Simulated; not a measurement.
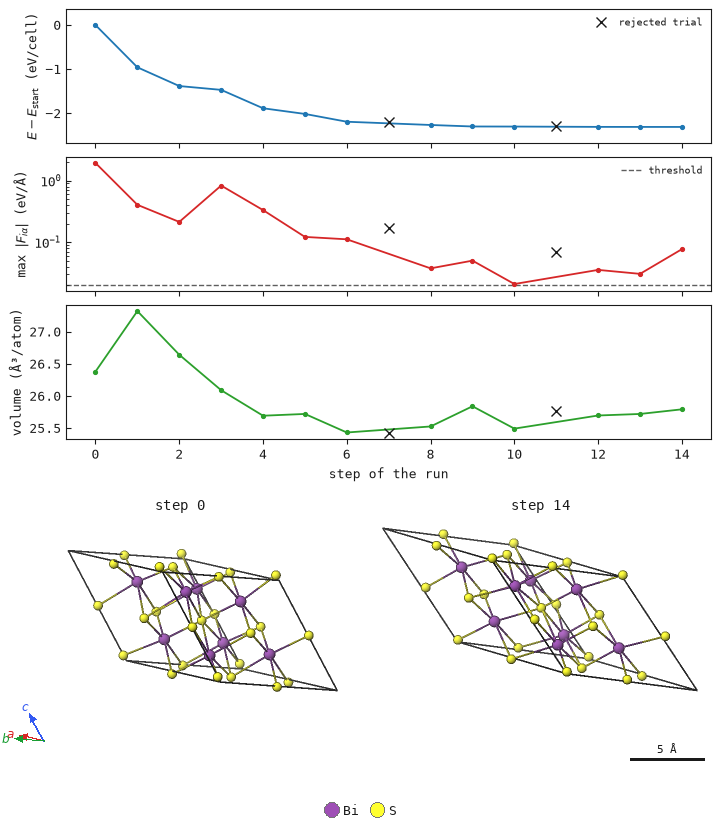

First and last geometry of a relaxation of a crystal of BiS (built on the rocksalt type) (coarse preliminary run), with the history of the run. Style: ball-and-stick. Shown: the cell of the calculation, reduced to other axes, from a free direction. Lengths and directions refer to the drawn axes.

Case: atoms moved at random (sigma 0.15 Å), then relaxed.

All numbers below come from an electronic-structure code, DFT PBE, scalar-relativistic, plane waves, PAW. (plane-wave cutoff 420 eV; k-point mesh 4 × 4 × 4; occupations gaussian; smearing width 0.05 eV; no spin polarisation; cell and atoms relaxed; force threshold 0.02 eV/Å; at most 80 steps)

Question: What do the curves and the structures tell?

Answer: The run was cut off at its time limit before the relaxation converged, so the last structure is only a point on the way. An S atom moves most relative to the cell: 0.53 Å along [1 0 2]. By element the largest moves are S 0.53 Å, Bi 0.46 Å. Cell: a 8.420 → 9.088 Å (+7.9 %), b 8.420 → 9.246 Å (+9.8 %), c 8.420 → 9.193 Å (+9.2 %), α 60.0° → 51.6°, β 60.0° → 48.9°, γ 60.0° → 48.7°. Volume −2.2 %. Among the contacts that change: Bi–S 2.706 → 3.246 Å, Bi–S 3.262 → 2.800 Å, Bi–S 2.457 → 2.897 Å, Bi–S 3.235 → 2.820 Å. Among the angles between lasting bonds that change: Bi–S–Bi 105.7° → 90.2°, S–Bi–S 96.1° → 80.8°, S–Bi–S 96.9° → 82.5°. The space group stays P1 (No. 1). The energy falls by 2.309 eV per cell of the calculation in 12 accepted moves (14 points after the start). The largest force component goes from 1.9 to 0.077 eV/Å. The pressure goes from 2.77 to 0.03 GPa. The line search rejected the trial steps at points 7, 11 of the run.

Timing: the PBE cell relaxation behind this (16 atoms in its input) was stopped at its time limit after 27 min of wall time on 2 threads of Arm Neoverse V2, with a peak memory of 1.4 GiB. Launch command: `dft run input.yaml --threads 2 --pin off --max-ram 2662MiB --backend cpu --events-out ev --progress --plain --runs-dir out`. The host was shared with other jobs. The program was a development build.
